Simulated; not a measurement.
## Geometry relaxation of C2H7NSi2 (part 2 of 2)

The same run, continued: C2H7NSi2, SMILES NC1=C[SiH]1[SiH3]; RHF/STO-3G. It belongs to a series of runs on one base structure; here: start relaxed.

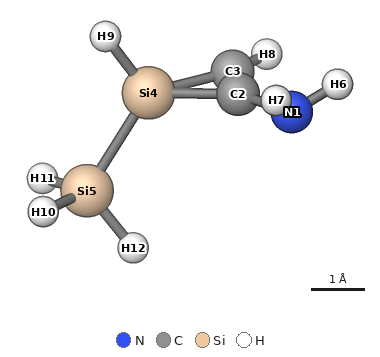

The geometry at step 14 of the log (ball-and-stick view, seen at a tilt; atoms are numbered from 1 in the order of the input).

Trajectory as extended XYZ, continued
```
12
Properties=species:S:1:pos:R:3:forces:R:3 step=8 energy=-19149.69160
N    -1.8264    1.2918    1.0149   -0.0126  -0.0173   0.0205
C    -0.9359    0.2049    0.7762   -0.0089  -0.0006   0.0031
C    -0.9874   -1.0864    0.5699    0.0333  -0.0117   0.0188
Si    0.6637   -0.4684    0.3660    0.0012  -0.0066  -0.0003
Si    1.6692   -0.1625   -1.6189    0.0033  -0.0226  -0.0023
H    -2.6841    0.9689    1.4862   -0.0003   0.0020  -0.0113
H    -1.3932    2.0036    1.6190    0.0190   0.0048   0.0016
H    -1.7208   -1.8727    0.5676   -0.0299   0.0175  -0.0268
H     1.5799   -0.6476    1.4460   -0.0057   0.0296  -0.0046
H     2.8348    0.6406   -1.4661   -0.0028  -0.0006   0.0003
H     2.0713   -1.4090   -2.1776    0.0087   0.0128  -0.0059
H     0.8061    0.4815   -2.5491   -0.0053  -0.0073   0.0069
12
Properties=species:S:1:pos:R:3:forces:R:3 step=9 energy=-19149.69275
N    -1.8181    1.2957    1.0227    0.0249  -0.0099  -0.0124
C    -0.9339    0.2050    0.7784   -0.0064   0.0153   0.0058
C    -0.9917   -1.0846    0.5641   -0.0064  -0.0062   0.0021
Si    0.6628   -0.4739    0.3658   -0.0046   0.0026   0.0018
Si    1.6686   -0.1666   -1.6187    0.0070   0.0063   0.0008
H    -2.6816    0.9759    1.4848   -0.0037  -0.0002   0.0066
H    -1.3814    1.9997    1.6337   -0.0044  -0.0028   0.0039
H    -1.7340   -1.8624    0.5485   -0.0040  -0.0007  -0.0046
H     1.5769   -0.6523    1.4474   -0.0002   0.0020  -0.0059
H     2.8123    0.6682   -1.4703   -0.0028   0.0022  -0.0027
H     2.1063   -1.4059   -2.1659    0.0021  -0.0018   0.0023
H     0.7910    0.4458   -2.5565   -0.0016  -0.0067   0.0022
12
Properties=species:S:1:pos:R:3:forces:R:3 step=10 energy=-19149.69311
N    -1.8016    1.3061    1.0379    0.0138   0.0115   0.0057
C    -0.9313    0.2078    0.7809    0.0150  -0.0140   0.0035
C    -1.0040   -1.0786    0.5498   -0.0460   0.0155  -0.0123
Si    0.6579   -0.4847    0.3617   -0.0001   0.0112   0.0157
Si    1.6696   -0.1689   -1.6179    0.0398   0.0190  -0.0850
H    -2.6742    0.9907    1.4870    0.0352   0.0210   0.0038
H    -1.3579    1.9940    1.6633   -0.0421  -0.0344  -0.0156
H    -1.7599   -1.8435    0.5172    0.0318   0.0011   0.0108
H     1.5691   -0.6814    1.4424   -0.0028  -0.0136  -0.0007
H     2.7655    0.7361   -1.4833   -0.0931  -0.0718  -0.0151
H     2.1826   -1.4000   -2.1266   -0.0335   0.0988   0.0312
H     0.7614    0.3671   -2.5785    0.0821  -0.0442   0.0580
12
Properties=species:S:1:pos:R:3:forces:R:3 step=11 energy=-19149.69372
N    -1.8015    1.3072    1.0379   -0.0031   0.0026   0.0037
C    -0.9317    0.2083    0.7816    0.0104  -0.0133   0.0003
C    -1.0048   -1.0780    0.5509   -0.0248   0.0137   0.0018
Si    0.6572   -0.4845    0.3622   -0.0162  -0.0097  -0.0020
Si    1.6673   -0.1701   -1.6186    0.0575   0.0260  -0.0662
H    -2.6740    0.9922    1.4873    0.0244   0.0125   0.0002
H    -1.3591    1.9948    1.6638   -0.0180  -0.0177  -0.0070
H    -1.7583   -1.8450    0.5219    0.0123   0.0030   0.0023
H     1.5682   -0.6853    1.4424    0.0020  -0.0018  -0.0068
H     2.7601    0.7350   -1.4796   -0.0458  -0.0343  -0.0094
H     2.1855   -1.3957   -2.1304   -0.0228   0.0428   0.0354
H     0.7684    0.3658   -2.5854    0.0240  -0.0237   0.0477
12
Properties=species:S:1:pos:R:3:forces:R:3 step=12 energy=-19149.69442
N    -1.7959    1.3107    1.0408   -0.0032   0.0014   0.0025
C    -0.9313    0.2085    0.7811    0.0068   0.0028  -0.0025
C    -1.0108   -1.0762    0.5455   -0.0047  -0.0053  -0.0021
Si    0.6541   -0.4902    0.3591    0.0023  -0.0020   0.0101
Si    1.6683   -0.1689   -1.6183    0.0029   0.0027  -0.0061
H    -2.6678    0.9987    1.4927    0.0005  -0.0001   0.0002
H    -1.3498    1.9944    1.6677    0.0006   0.0011   0.0011
H    -1.7665   -1.8406    0.5142   -0.0014   0.0012  -0.0003
H     1.5642   -0.7001    1.4386   -0.0036  -0.0005  -0.0049
H     2.7398    0.7590   -1.4844   -0.0023   0.0015  -0.0011
H     2.2120   -1.3882   -2.1132    0.0022   0.0009   0.0028
H     0.7606    0.3377   -2.5898   -0.0001  -0.0039   0.0003
12
Properties=species:S:1:pos:R:3:forces:R:3 step=13 energy=-19149.69498
N    -1.7797    1.3211    1.0529    0.0079   0.0053   0.0064
C    -0.9293    0.2104    0.7819   -0.0020  -0.0052  -0.0065
C    -1.0258   -1.0705    0.5314    0.0093   0.0013  -0.0027
Si    0.6471   -0.5042    0.3532    0.0043  -0.0011   0.0174
Si    1.6678   -0.1696   -1.6186    0.0283  -0.0023  -0.0358
H    -2.6544    1.0161    1.5035   -0.0176  -0.0098   0.0009
H    -1.3245    1.9921    1.6869    0.0076   0.0058  -0.0008
H    -1.7908   -1.8252    0.4903   -0.0034   0.0059   0.0011
H     1.5534   -0.7379    1.4314   -0.0088   0.0007  -0.0107
H     2.6813    0.8260   -1.4934   -0.0522  -0.0510  -0.0202
H     2.2909   -1.3700   -2.0717   -0.0289   0.0737   0.0125
H     0.7411    0.2565   -2.6138    0.0556  -0.0232   0.0383
12
Properties=species:S:1:pos:R:3:forces:R:3 step=14 energy=-19149.69535
N    -1.7757    1.3242    1.0571    0.0044  -0.0019   0.0063
C    -0.9292    0.2113    0.7826   -0.0086   0.0077  -0.0087
C    -1.0304   -1.0681    0.5266    0.0275  -0.0062  -0.0008
Si    0.6449   -0.5075    0.3526    0.0160   0.0006   0.0185
Si    1.6691   -0.1699   -1.6170    0.0065  -0.0056  -0.0392
H    -2.6514    1.0208    1.5068   -0.0209  -0.0131  -0.0022
H    -1.3187    1.9914    1.6936    0.0169   0.0111   0.0023
H    -1.7970   -1.8208    0.4823   -0.0133   0.0062  -0.0006
H     1.5494   -0.7490    1.4303   -0.0099   0.0008  -0.0065
H     2.6654    0.8427   -1.5030   -0.0334  -0.0284   0.0027
H     2.3126   -1.3617   -2.0608   -0.0186   0.0412   0.0117
H     0.7380    0.2315   -2.6169    0.0335  -0.0122   0.0166
12
Properties=species:S:1:pos:R:3:forces:R:3 step=15 energy=-19149.69570
N    -1.7706    1.3278    1.0634   -0.0008  -0.0060   0.0077
C    -0.9285    0.2127    0.7832   -0.0163   0.0122  -0.0064
C    -1.0353   -1.0649    0.5208    0.0355  -0.0102   0.0042
Si    0.6427   -0.5109    0.3505   -0.0040   0.0028   0.0010
Si    1.6679   -0.1709   -1.6182    0.0021  -0.0043  -0.0015
H    -2.6476    1.0256    1.5117   -0.0103  -0.0085  -0.0060
H    -1.3107    1.9902    1.7029    0.0147   0.0066   0.0010
H    -1.8044   -1.8148    0.4728   -0.0176   0.0083   0.0007
H     1.5456   -0.7605    1.4273   -0.0029  -0.0014  -0.0032
H     2.6415    0.8622   -1.5071   -0.0052  -0.0045   0.0000
H     2.3382   -1.3528   -2.0442    0.0009   0.0089  -0.0022
H     0.7382    0.2010   -2.6293    0.0039  -0.0039   0.0047
12
Properties=species:S:1:pos:R:3:forces:R:3 step=16 energy=-19149.69590
N    -1.7621    1.3335    1.0714    0.0017  -0.0055   0.0101
C    -0.9275    0.2146    0.7837   -0.0199   0.0090  -0.0026
C    -1.0431   -1.0607    0.5133    0.0360  -0.0104   0.0017
Si    0.6389   -0.5174    0.3475   -0.0109  -0.0081  -0.0059
Si    1.6679   -0.1735   -1.6185    0.0072   0.0153  -0.0091
H    -2.6416    1.0340    1.5171    0.0048  -0.0006  -0.0075
H    -1.2974    1.9888    1.7152    0.0022  -0.0050  -0.0050
H    -1.8174   -1.8049    0.4596   -0.0138   0.0135   0.0045
H     1.5396   -0.7799    1.4229   -0.0007  -0.0018   0.0028
H     2.6052    0.8941   -1.5128   -0.0141  -0.0189  -0.0109
H     2.3817   -1.3375   -2.0244   -0.0112   0.0189   0.0081
H     0.7331    0.1537   -2.6411    0.0187  -0.0063   0.0139
12
Properties=species:S:1:pos:R:3:forces:R:3 step=17 energy=-19149.69599
N    -1.7562    1.3369    1.0770    0.0037  -0.0066   0.0100
C    -0.9268    0.2155    0.7839   -0.0171   0.0030   0.0064
C    -1.0484   -1.0582    0.5088    0.0261  -0.0078  -0.0055
Si    0.6362   -0.5225    0.3453   -0.0168   0.0083  -0.0052
Si    1.6675   -0.1724   -1.6184    0.0206  -0.0031  -0.0276
H    -2.6379    1.0390    1.5200    0.0154   0.0074  -0.0058
H    -1.2884    1.9868    1.7243   -0.0095  -0.0127  -0.0088
H    -1.8269   -1.7981    0.4518   -0.0065   0.0146   0.0044
H     1.5351   -0.7939    1.4198    0.0020  -0.0013   0.0033
H     2.5827    0.9155   -1.5218   -0.0239  -0.0257  -0.0021
H     2.4078   -1.3266   -2.0060   -0.0157   0.0307   0.0048
H     0.7324    0.1227   -2.6509    0.0218  -0.0070   0.0260
12
Properties=species:S:1:pos:R:3:forces:R:3 step=18 energy=-19149.69607
N    -1.7549    1.3377    1.0781    0.0044  -0.0052   0.0049
C    -0.9267    0.2158    0.7841   -0.0106   0.0016   0.0045
C    -1.0495   -1.0575    0.5081    0.0190  -0.0074  -0.0055
Si    0.6356   -0.5234    0.3450   -0.0114   0.0011  -0.0026
Si    1.6678   -0.1735   -1.6182    0.0117   0.0034  -0.0235
H    -2.6371    1.0403    1.5200    0.0111   0.0066  -0.0030
H    -1.2867    1.9861    1.7265   -0.0083  -0.0086  -0.0055
H    -1.8293   -1.7959    0.4506   -0.0047   0.0109   0.0037
H     1.5341   -0.7967    1.4195    0.0011  -0.0004   0.0022
H     2.5764    0.9193   -1.5228   -0.0119  -0.0126   0.0002
H     2.4149   -1.3229   -2.0050   -0.0111   0.0149   0.0087
H     0.7326    0.1154   -2.6517    0.0108  -0.0042   0.0158
12
Properties=species:S:1:pos:R:3:forces:R:3 step=19 energy=-19149.69613
N    -1.7526    1.3387    1.0798    0.0037  -0.0037  -0.0021
C    -0.9263    0.2162    0.7842   -0.0019  -0.0005   0.0020
C    -1.0508   -1.0566    0.5062    0.0081  -0.0048  -0.0034
Si    0.6349   -0.5247    0.3439   -0.0031   0.0012   0.0015
Si    1.6682   -0.1736   -1.6185   -0.0057  -0.0009  -0.0006
H    -2.6357    1.0420    1.5200    0.0019   0.0035   0.0009
H    -1.2841    1.9847    1.7300   -0.0034  -0.0010   0.0000
H    -1.8325   -1.7928    0.4479   -0.0027   0.0043   0.0015
H     1.5328   -0.8009    1.4183   -0.0006  -0.0002   0.0006
H     2.5678    0.9258   -1.5254    0.0022   0.0023   0.0004
H     2.4235   -1.3187   -1.9993    0.0005   0.0000   0.0008
H     0.7320    0.1045   -2.6531    0.0009  -0.0002  -0.0016
```

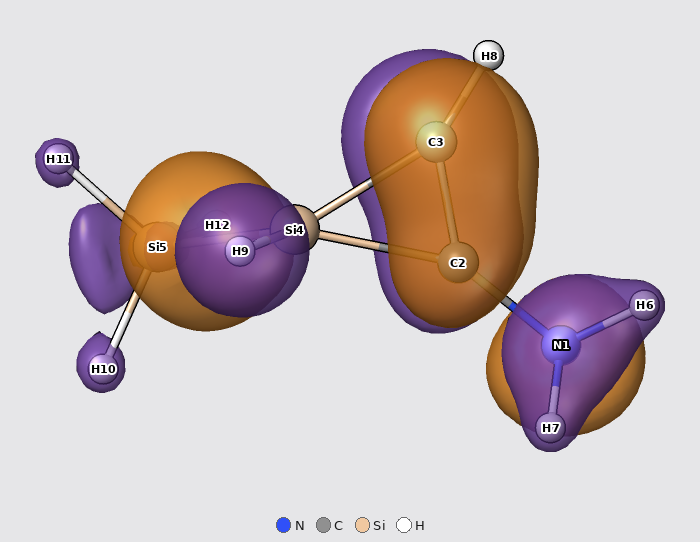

The HOMO at ±0.1 Å⁻³ᐟ² (orange and purple are the two phases), seen at a tilt. Its weight (Hirshfeld) is mainly on C3 (30 %), N1 (20 %), C2 (20 %), Si5 (10 %) and Si4 (10 %). Its energy is −6.51 eV.

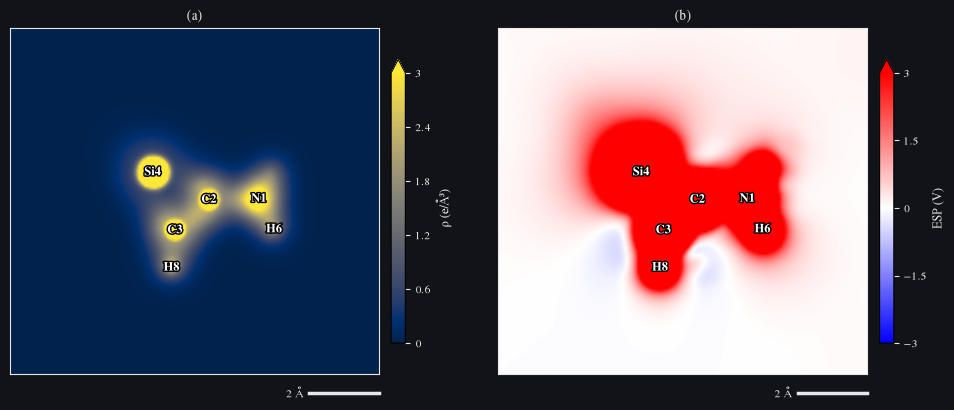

(a) electron density; (b) electrostatic potential on the plane of atoms Si4, C3 and H8. Atoms in the plane: N, C, Si and H. C–C (1.31 Å): ρ at the midpoint is about 2.2 e/Å³. C–N (1.42 Å): ρ is about 1.9 e/Å³ halfway, with its minimum of 1.7 e/Å³ about 0.5 Å from C. N–H (1.03 Å): ρ at the midpoint is about 2.4 e/Å³, with its minimum of 2.1 e/Å³ about 0.7 Å from N. C–H (1.08 Å): ρ at the midpoint is about 1.8 e/Å³.

The run was set up as follows.

Input
```yaml
crystal:
  periodic: [false, false, false]
  atoms:
    - { symbol: "N", position_ang: [-1.7548, 1.1917, 1.0585] }
    - { symbol: C, position_ang: [-0.9743, 0.2422, 0.7346] }
    - { symbol: C, position_ang: [-0.9397, -1.0304, 0.4838] }
    - { symbol: Si, position_ang: [0.7677, -0.2277, 0.4678] }
    - { symbol: Si, position_ang: [1.5829, -0.1669, -1.6137] }
    - { symbol: H, position_ang: [-2.7148, 0.9332, 1.3677] }
    - { symbol: H, position_ang: [-1.383, 1.9568, 1.6535] }
    - { symbol: H, position_ang: [-1.473, -1.8905, 0.4216] }
    - { symbol: H, position_ang: [1.5085, -0.644, 1.6881] }
    - { symbol: H, position_ang: [2.9108, 0.5164, -1.5513] }
    - { symbol: H, position_ang: [1.7946, -1.5257, -2.1242] }
    - { symbol: H, position_ang: [0.7522, 0.5896, -2.5524] }
basis:
  gaussian: { orbitals: STO-3G }
hamiltonian:
  xc: hf
relax:
  f_tol: 0.02
  max_steps: 40
scf:
  lower_state_search: "off"
output:
  orbitals: {}
```

Launched with:
```bash
dft run input.yaml --threads 1 --pin off --max-ram 2048MiB --backend cpu --events-out ev --progress --plain --runs-dir out
```

Key numbers

```csv
quantity,value
outcome,converged
total energy,−19149.6961 eV
mean-field energy,−19149.6961 eV
largest force (length of the vector) at the end,0.010 eV/Å
hardware,"1 thread of Intel Xeon @ 2.50GHz (Skylake/Cascade Lake), 189 GiB of memory available, shared host"
wall time,63 s
peak memory,0.12 GiB
```
